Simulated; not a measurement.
**Thickness series of a Pt/LiF/Al junction**

How fast does the current through Pt/LiF/Al fall with each added layer? The lower electrode is Pt fcc(111), the upper one Al fcc(111); the barrier is LiF rock salt(111) (F and F faces). In the first transport cell, after relaxation, the nearest pair of electrode and barrier is Pt–F at 2.19 Å, along the normal, at the lower face and Al–F at 1.82 Å, along the normal, at the upper one. All share a net of side 2.878 Å, which strains the lower electrode by +2.5 %, the upper one by +0.8 % and the barrier by +0.0 %, against typed lattice constants near PBE's. The first steps treat the bulk electrodes alone.

Method: PBE DFT, plane waves, PAW files, in the first sound run; inputs show where later runs differ.

## Step 1: Set-up

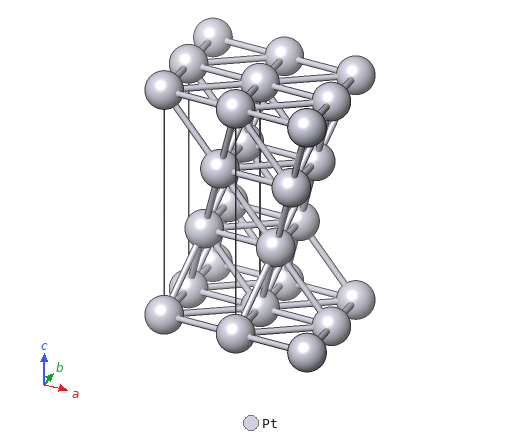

The starting structure, seen slightly off an axis (platinum light grey). 2×2×1 cells are drawn. Some periodic images of atoms are drawn too.

## Step 2: The strained electrode, electrode Pt fcc(111)

The electrode is held to the junction's net and relaxed along the normal; its spacing is used for the ideal lead layers.

input.yaml

```yaml
crystal:
  lattice:
    - [2.878, 0.0, 0.0]
    - [-1.439, 2.4924211121, 0.0]
    - [0.0, 0.0, 6.7548688645]
  atoms:
    - { symbol: Pt, position: [0.0, 0.0, 0.0] }
    - { symbol: Pt, position: [0.3333333333, 0.6666666667, 0.3333333333] }
    - { symbol: Pt, position: [0.6666666667, 0.3333333333, 0.6666666667] }
kpoints:
  mp_grid: { grid: [18, 18, 5] }
scf:
  occupations: { method: fermi_dirac, width: 0.1 }
  max_iter: 150
hamiltonian:
  xc: pbe
relax:
  f_tol: 0.01
  max_steps: 40
  cell: { fix: [a, b, angles] }
```

Run with:

```console
> dft run input.yaml --threads 4 --pin off --max-ram 10240MiB --backend cpu --events-out ev --progress --plain --runs-dir out
```

Numbers of over 12 decimals in the logs are rounded to 6 here.

The program printed:

```text
Engine: dft, x86_64-unknown-linux-gnu
Pseudopotentials: kind: paw
Pseudopotential: Pt, paw, valence charge 18, recommended cutoff 420 eV (normal), Pt.paw
Functional definition: PBE
  parameter kappa = 0.804
  parameter beta = 0.066725
  exchange = pbe_x(kappa = kappa, mu = beta*pi^2/3)
  correlation = pbe_c(beta = beta)
Crystal: 3 atoms, lattice volume = 48.454 Å³
Basis set: ecut = 420 eV, 935 PW (Γ), exchange–correlation on 40×40×96 points (8 copies of the dense FFT grid, shifted against one another)
Bands: 33, of which v1, the nominal top of the filled ones, is band 27 counted from 1 (26 counted from 0)
Symmetry: 36 space group operations
Space group: R-3m (ITA 166), of the structure as read, at distance tolerance 3.6e-5 Å
k-points: 165 of 1620
Non-local potential: Pt, projectors of the file, l = 0: 3, l = 1: 2, l = 2: 2, l = 3: 1
PAW form: soft (Blöchl's): semilocal exchange-correlation on the pseudo side does not see the compensation charge
PAW one-centre angular grid: Pt, 590 points (default); XC on 64 Gauss nodes
Initial density: superposition of atomic densities (neutral atoms: chi_scale 0, normalization atom), corrected by the library's trained network
Initial wavefunctions: pseudopotential atomic-orbital guess
Functional: x = pbe(κ = 0.804, μ = 0.219515), c = pbe(β = 0.066725)
SCF iter   1: F=—  HF=-37569.076944 eV  |F-HF|=—  |Δ(HF+E_count)|=         —  Δρ=3.23e-3  dr2=8.64e-4  ethr=1.77e-3  ⟨swp⟩=5.2  Hψ=18919  notcnv=0
preconditioner: auto → Kerker (q_TF=auto, 2.778 Å⁻¹)  [metal: Δε(μ)=0.001 eV  Ē_g=8.844 eV  σ=0.100 eV  W_gap=0.00  n_scr=22 (ndim 8)  ℏωp=29.2 eV  f_vac=0.000  D(μ)=5.57/eV (n_scr^D=80)]
SCF iter   2: F=—  HF=-37569.080283 eV  |F-HF|=—  |Δ(HF+E_count)|=   3.34e-3  Δρ=1.79e-3  dr2=2.78e-4  ethr=1.60e-6  ⟨swp⟩=2.8  Hψ=11444  notcnv=0
SCF iter   3: F=—  HF=-37569.080755 eV  |F-HF|=—  |Δ(HF+E_count)|=   4.71e-4  Δρ=1.25e-4  dr2=2.80e-6  ethr=5.14e-7  ⟨swp⟩=2.0  Hψ=7804  notcnv=0
SCF iter   4: F=—  HF=-37569.080743 eV  |F-HF|=—  |Δ(HF+E_count)|=   1.15e-5  Δρ=5.51e-5  dr2=7.65e-7  ethr=5.19e-9  ⟨swp⟩=1.4  Hψ=6274  notcnv=0
iter 5 did not close the SCF: its close was put off for the readings that it lacked (scf_convergence_deferred on its scf_iter line)
SCF iter   5: F=-37569.080743 eV  HF=-37569.080743 eV  |F-HF|=1.51e-9  |Δ(HF+E_count)|=   2.66e-7  Δρ=9.10e-6  dr2=3.54e-8  ethr=1.42e-9  ⟨swp⟩=2.2  Hψ=6818  notcnv=0
SCF iter   6: F=-37569.080743 eV  HF=-37569.080743 eV  |F-HF|=4.37e-10  |Δ(HF+E_count)|=   3.11e-9  Δρ=2.54e-6  dr2=2.01e-9  ethr=6.56e-11  ⟨swp⟩=2.0  Hψ=17207  notcnv=0
SCF 1 converged in 6 iterations: F = -37569.080743 eV  dr2 = 2.01e-9
  greatest PAW one-centre occupation: 1.000 electrons in one spin orbital (limit 2), on the Pt atom at site 2 (counted from 0), in its partial waves of l = 0
relax step   1: F+E_penalty+E_count = -37569.08074339 eV  Δ(F+E_penalty+E_count) = +0.000e0 eV  max|allowed force component| = 8.845e-28 eV/Å  Δτ_max = 0.0000 Å  P = -6.493 GPa  Ω = 48.454 Å³  fix = [a, b, alpha, beta, gamma]  reactions: a -8.187, b -8.187 GPa  (6 SCF iters, dr2 threshold 1.00e-7 eV, accepted)
Crystal: 3 atoms, lattice volume = 47.598 Å³
Initial density: handed on by an earlier stage of this run
Initial wavefunctions: those handed on with the density
iter 1 solved again at ethr=5.81e-6 eV; its pass at ethr=3.10e-3 eV (dr2=3.14e-3 eV) is discarded
SCF iter   1: F=—  HF=-37569.081537 eV  |F-HF|=—  |Δ(HF+E_count)|=         —  Δρ=3.87e-3  dr2=2.07e-3  ethr=5.81e-6  ⟨swp⟩=1.9  Hψ=26291  notcnv=0
preconditioner: auto → Kerker (q_TF=auto, 2.786 Å⁻¹)  [metal: Δε(μ)=0.003 eV  Ē_g=9.018 eV  σ=0.100 eV  W_gap=0.01  n_scr=22 (ndim 8)  ℏωp=29.5 eV  f_vac=0.000  D(μ)=5.20/eV (n_scr^D=56)]
SCF iter   2: F=—  HF=-37569.081161 eV  |F-HF|=—  |Δ(HF+E_count)|=   3.76e-4  Δρ=1.93e-3  dr2=5.15e-4  ethr=3.83e-6  ⟨swp⟩=1.0  Hψ=5445  notcnv=0
SCF iter   3: F=—  HF=-37569.081062 eV  |F-HF|=—  |Δ(HF+E_count)|=   9.94e-5  Δρ=2.09e-4  dr2=8.28e-6  ethr=9.53e-7  ⟨swp⟩=2.0  Hψ=7941  notcnv=0
SCF iter   4: F=—  HF=-37569.081060 eV  |F-HF|=—  |Δ(HF+E_count)|=   2.32e-6  Δρ=2.94e-5  dr2=1.96e-7  ethr=1.53e-8  ⟨swp⟩=2.6  Hψ=10181  notcnv=0
iter 5 did not close the SCF: its close was put off for the readings that it lacked (scf_convergence_deferred on its scf_iter line)
SCF iter   5: F=-37569.081060 eV  HF=-37569.081060 eV  |F-HF|=9.97e-10  |Δ(HF+E_count)|=   4.85e-8  Δρ=6.77e-6  dr2=1.74e-8  ethr=3.64e-10  ⟨swp⟩=1.2  Hψ=5984  notcnv=0
SCF iter   6: F=-37569.081060 eV  HF=-37569.081060 eV  |F-HF|=1.53e-10  |Δ(HF+E_count)|=   3.31e-9  Δρ=1.74e-6  dr2=9.92e-10  ethr=3.23e-11  ⟨swp⟩=1.4  Hψ=14567  notcnv=0
SCF 2 converged in 6 iterations: F = -37569.081060 eV  dr2 = 9.92e-10
relax step   2: F+E_penalty+E_count = -37569.08105978 eV  Δ(F+E_penalty+E_count) = -3.164e-4 eV  max|allowed force component| = 3.860e-26 eV/Å  Δτ_max = 0.0000 Å  P = -2.142 GPa  Ω = 47.598 Å³  energy of the carried Pulay correction = +3.810e-4 eV  fix = [a, b, alpha, beta, gamma]  (6 SCF iters, dr2 threshold 3.00e-7 eV, rejected (line search))
Crystal: 3 atoms, lattice volume = 48.040 Å³
iter 1 solved again at ethr=9.30e-7 eV; its pass at ethr=3.10e-3 eV (dr2=5.02e-4 eV) is discarded
SCF iter   1: F=—  HF=-37569.085304 eV  |F-HF|=—  |Δ(HF+E_count)|=         —  Δρ=2.00e-3  dr2=5.58e-4  ethr=9.30e-7  ⟨swp⟩=2.1  Hψ=27903  notcnv=0
preconditioner: auto → Kerker (q_TF=auto, 2.782 Å⁻¹)  [metal: Δε(μ)=0.001 eV  Ē_g=8.934 eV  σ=0.100 eV  W_gap=0.00  n_scr=22 (ndim 8)  ℏωp=29.3 eV  f_vac=0.000  D(μ)=5.43/eV (n_scr^D=80)]
SCF iter   2: F=—  HF=-37569.085205 eV  |F-HF|=—  |Δ(HF+E_count)|=   9.82e-5  Δρ=9.91e-4  dr2=1.36e-4  ethr=9.30e-7  ⟨swp⟩=1.0  Hψ=5445  notcnv=0
SCF iter   3: F=—  HF=-37569.085181 eV  |F-HF|=—  |Δ(HF+E_count)|=   2.49e-5  Δρ=1.12e-4  dr2=2.51e-6  ethr=2.52e-7  ⟨swp⟩=2.0  Hψ=7958  notcnv=0
SCF iter   4: F=—  HF=-37569.085175 eV  |F-HF|=—  |Δ(HF+E_count)|=   5.39e-6  Δρ=1.53e-5  dr2=5.12e-8  ethr=4.66e-9  ⟨swp⟩=2.7  Hψ=9862  notcnv=0
SCF iter   5: F=—  HF=-37569.085175 eV  |F-HF|=—  |Δ(HF+E_count)|=   1.78e-8  Δρ=3.80e-6  dr2=5.68e-9  ethr=9.49e-11  ⟨swp⟩=1.3  Hψ=6020  notcnv=0
SCF iter   6: F=—  HF=-37569.085175 eV  |F-HF|=—  |Δ(HF+E_count)|=   1.17e-9  Δρ=9.35e-7  dr2=3.14e-10  ethr=1.05e-11  ⟨swp⟩=2.6  Hψ=7928  notcnv=0
SCF iter   7: F=-37569.085175 eV  HF=-37569.085175 eV  |F-HF|=7.28e-12  |Δ(HF+E_count)|=  8.00e-11  Δρ=2.01e-7  dr2=1.07e-11  ethr=1.00e-12  ⟨swp⟩=5.0  Hψ=22488  notcnv=0
SCF 3 converged in 7 iterations: F = -37569.085175 eV  dr2 = 1.07e-11
relax step   3: F+E_penalty+E_count = -37569.08517514 eV  Δ(F+E_penalty+E_count) = -4.432e-3 eV  max|allowed force component| = 1.683e-29 eV/Å  Δτ_max = 0.0000 Å  P = -4.473 GPa  Ω = 48.040 Å³  energy of the carried Pulay correction = +1.835e-4 eV  fix = [a, b, alpha, beta, gamma]  reactions: a -6.640, b -6.640 GPa  (7 SCF iters, accepted)
[...]
relax step   4: F+E_penalty+E_count = -37569.08519158 eV  Δ(F+E_penalty+E_count) = -1.644e-5 eV  max|allowed force component| = 5.719e-28 eV/Å  Δτ_max = 0.0000 Å  P = -4.380 GPa  Ω = 48.021 Å³  energy of the carried Pulay correction = +1.917e-4 eV  fix = [a, b, alpha, beta, gamma]  reactions: a -6.568, b -6.568 GPa  (6 SCF iters, dr2 threshold 4.92e-8 eV, accepted)
Basis set: ecut = 420 eV, 935 PW (Γ), exchange–correlation on 40×40×90 points (8 copies of the dense FFT grid, shifted against one another)
Initial wavefunctions: pseudopotential atomic-orbital guess (no wavefunctions were taken with the density)
iter 1 solved again at ethr=8.22e-9 eV; its pass at ethr=3.10e-3 eV (dr2=4.44e-6 eV) is discarded
SCF iter   1: F=—  HF=-37569.085000 eV  |F-HF|=—  |Δ(HF+E_count)|=         —  Δρ=3.37e-5  dr2=9.22e-8  ethr=8.22e-9  ⟨swp⟩=3.6  Hψ=35363  notcnv=0
SCF iter   2: F=—  HF=-37569.084976 eV  |F-HF|=—  |Δ(HF+E_count)|=   2.43e-5  Δρ=1.72e-5  dr2=2.18e-8  ethr=1.71e-10  ⟨swp⟩=2.4  Hψ=9521  notcnv=0
SCF iter   3: F=—  HF=-37569.084976 eV  |F-HF|=—  |Δ(HF+E_count)|=   1.29e-8  Δρ=1.65e-6  dr2=3.56e-10  ethr=4.04e-11  ⟨swp⟩=2.2  Hψ=9516  notcnv=0
iter 4 did not close the SCF: its close was put off for the readings that it lacked (scf_convergence_deferred on its scf_iter line)
SCF iter   4: F=-37569.084976 eV  HF=-37569.084976 eV  |F-HF|=7.28e-12  |Δ(HF+E_count)|=  1.89e-10  Δρ=2.28e-7  dr2=4.77e-12  ethr=1.00e-12  ⟨swp⟩=2.3  Hψ=9844  notcnv=0
iter 5 did not close the SCF: its close was put off for the readings that it lacked (scf_convergence_deferred on its scf_iter line)
SCF iter   5: F=-37569.084976 eV  HF=-37569.084976 eV  |F-HF|=7.28e-12  |Δ(HF+E_count)|=  2.18e-11  Δρ=4.06e-8  dr2=3.70e-13  ethr=1.00e-12  ⟨swp⟩=1.0  Hψ=5445  notcnv=0
iter 6 did not close the SCF: its close was put off for the readings that it lacked (scf_convergence_deferred on its scf_iter line)
SCF iter   6: F=-37569.084976 eV  HF=-37569.084976 eV  |F-HF|=1.46e-11  |Δ(HF+E_count)|=  1.46e-11  Δρ=9.12e-9  dr2=1.84e-14  ethr=1.00e-12  ⟨swp⟩=1.0  Hψ=5445  notcnv=0
iter 7 did not close the SCF: its close was put off for the readings that it lacked (scf_convergence_deferred on its scf_iter line)
SCF iter   7: F=-37569.084976 eV  HF=-37569.084976 eV  |F-HF|=7.28e-12  |Δ(HF+E_count)|=  7.28e-12  Δρ=1.18e-9  dr2=2.73e-16  ethr=1.00e-12  ⟨swp⟩=1.0  Hψ=5445  notcnv=0
SCF iter   8: F=-37569.084976 eV  HF=-37569.084976 eV  |F-HF|=0.00e0  |Δ(HF+E_count)|=    0.00e0  Δρ=2.10e-10  dr2=9.75e-18  ethr=1.00e-12  ⟨swp⟩=1.2  Hψ=11589  notcnv=0
SCF 5 converged in 8 iterations: F = -37569.084976 eV  dr2 = 9.75e-18
relax step   5: F+E_penalty+E_count = -37569.08497594 eV  Δ(F+E_penalty+E_count) = +2.156e-4 eV  max|allowed force component| = 8.788e-29 eV/Å  Δτ_max = 0.0000 Å  P = -4.375 GPa  Ω = 48.021 Å³  fix = [a, b, alpha, beta, gamma]  reactions: a -6.566, b -6.566 GPa  stress off target by 5.97e-3 GPa on what of the cell is left free  SCF on the basis re-selected at this cell (its energy is not comparable with the rows above)  (8 SCF iters)
basis re-selected at this cell: Δ(F+E_penalty+E_count) = +2.156e-4 eV, ΔP = +0.004 GPa vs the last step (what re-selecting the basis moved, of the pressure what is left beyond the Pulay correction that the steps carried, after the strain that the cell walked since its last selection, with what the two solves' SCF thresholds leave and, on support functions, any second-order correction that the steps lacked; it is no measure of the basis error at this ecutwfc). The dense FFT grid was sized anew with the basis: this SCF ran on 20×20×45 points, the steps before it on 20×20×48, so part of this shift can come from that change (see relax.cell in the input reference). [rest of the remark cut]
SCF converged after 8 iterations
Free energy (F): -37569.084976 eV
Harris-Foulkes:  -37569.084976 eV  (|F-HF|=0.00e0)
Internal energy: -37568.913821 eV  (E = F + TS)
E sigma→0 (E₀):  -37568.999398 eV
Entropy (-TS):   -0.171155 eV (-57.052 meV/atom)
Fermi energy:    21.605737 eV
--- Per-component energies (eV) ---
  E_band       = -467.157465
  E_kinetic    = 1908.998686
  E_local      = -4624.502551  (includes V_loc(G=0)·N_el)
  E_nonlocal   = 599.561100
  E_hartree    = 1710.007797
  E_xc         = -783.878782
  E_vxc        = -906.541259  (∫ρ·V_xc dr)
  E_paw        = -28361.576887  (= ΣΔE_a)
  E_vpaw       = -864.689668  (= ΣTr[D̂ρ^β])
  E_aug_tail   = 0.000633  (compensation charges beyond the density's cutoff)
  E_ewald      = -8017.523817
  E_smearing   = -0.171155  (= −TS)
  E_closure    = 0.000000  (closes the sum)
  Σ components = -37569.084976   (vs F -37569.084976, Δ=0.00e0)
--- Forces (eV/Å), atoms counted from 1 ---
  atom   1  Pt     0.00000000     0.00000000    -0.00000000
  atom   2  Pt     0.00000000    -0.00000000     0.00000000
  atom   3  Pt     0.00000000    -0.00000000    -0.00000000
  max |Σ_I F_I| component: 3.26e-29 eV/Å
--- Stress (GPa, compression-positive) ---
       -6.565672       0.000000      -0.000000
        0.000000      -6.565672      -0.000000
       -0.000000      -0.000000       0.005969
  P = ⅓ Tr σ = -4.3751 GPa (-43.751 kbar)
--- Relaxed structure (4 steps of the walk, 3 accepted, 1 SCFs on fresh bases) ---
  F+E_penalty+E_count = -37569.08497594 eV   max|allowed force component| = 8.788e-29 eV/Å   (the final SCF, on the basis selected at the relaxed cell)
  cell:  # Å, volume = 48.0214 Å³
    - [2.878000, 0, 0]
    - [-1.439000, 2.492421, 0]
    - [0, 0, 6.694568]
  atoms:
    - { symbol: Pt, position: [0, 0, 0] }
    - { symbol: Pt, position: [0.333333, 0.666667, 0.333333] }
    - { symbol: Pt, position: [0.666667, 0.333333, 0.666667] }
```

Wall time 6.3 s (4 threads of Intel Xeon Platinum 8559C (Emerald Rapids), shared host); peak memory 0.53 GiB.

Relaxation path:

```csv
step,energy less that of the first step (eV),largest force component (eV/Å),pressure (GPa),volume (Å³)
1,0.0000,0.0000,-6.49,48.45
2,-0.0003,0.0000,-2.14,47.60
3,-0.0044,0.0000,-4.47,48.04
4,-0.0044,0.0000,-4.38,48.02
5*,-0.0042,0.0000,-4.38,48.02
```

Relaxation steps marked * repeat the geometry before them on a plane-wave basis chosen anew for their cell, so energy and pressure can jump there. Relaxation step 2 was tried and not accepted.

The run keeps the 36 symmetry operations that it works with, so distortions that break them were not tested.

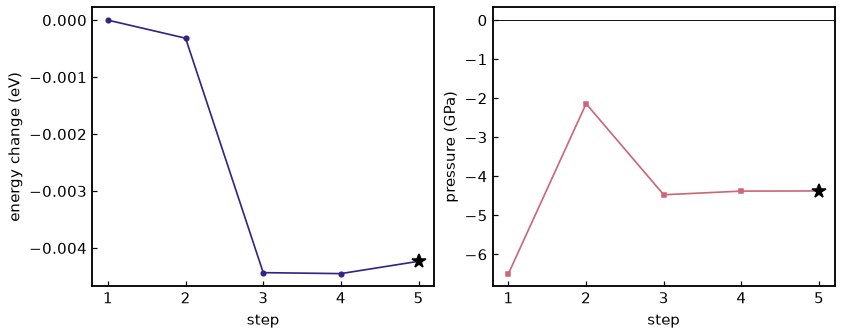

Energy and pressure along the relaxation. Stars mark steps on a basis chosen anew.

| conventional cell, symmetrised | before | after | change |
| --- | --- | --- | --- |
| a (Å) | 2.878 | 2.878 | +0.0 % |
| b (Å) | 2.878 | 2.878 | +0.0 % |
| c (Å) | 6.755 | 6.695 | -0.9 % |
| volume (Å³/atom) | 16.15 | 16.01 | -0.9 % |

The relaxed structure:

```cif
data_structure
_symmetry_space_group_name_H-M 'P 1'
_symmetry_Int_Tables_number 1
_cell_length_a 2.8780
_cell_length_b 2.8780
_cell_length_c 6.6946
_cell_angle_alpha 90.000
_cell_angle_beta 90.000
_cell_angle_gamma 120.000
_cell_volume 48.02
loop_
_atom_site_label
_atom_site_type_symbol
_atom_site_fract_x
_atom_site_fract_y
_atom_site_fract_z
_atom_site_occupancy
Pt1 Pt 0.00000 0.00000 0.00000 1
Pt2 Pt 0.33333 0.66667 0.33333 1
Pt3 Pt 0.66667 0.33333 0.66667 1
```

This step gave:

```yaml
free_energy: -37569.0850 eV
fermi_energy: 21.61 eV
pressure: -4.375 GPa
```

The cell shrank by 0.9 % in volume.

(Part 1 of 6 ends here.)

[Logs are printed without paths, hosts, clocks, repeated set-up lines and the standing remarks that a program may print on its own settings, such as how far it seeks lower states.]

[Hosts, paths, dates, database ids (printed as entryN), source tags and the programs' standing remarks are cut or masked in the printed files.]
